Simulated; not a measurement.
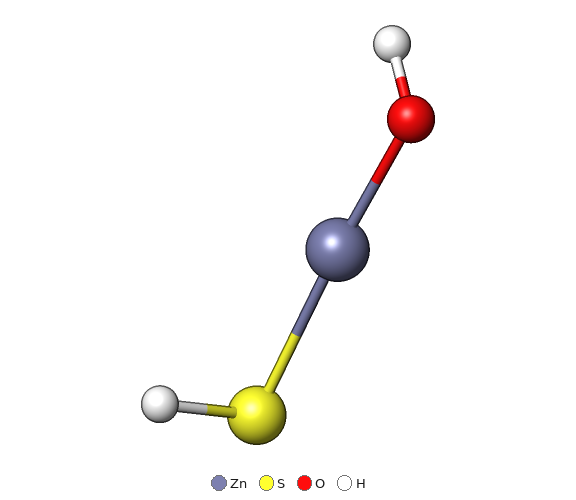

Harmonic vibrations computed with RKS PBE0-D4/def2-TZVP at a stationary point of the same level.

How many imaginary frequencies does it have?

A minimum: no imaginary frequency, and the lowest mode lies at 128 cm⁻¹.

List the wavenumbers.

9 modes: 128, 134, 164, 391, 661, 690, 758, 2704, 3910 cm⁻¹.

The PBE0-D4/def2-TZVP vibrational analysis behind this (5 atoms in its input) needed 30 s of wall time on 4 threads of Arm Neoverse V1. The host was shared, and the program was a development build.
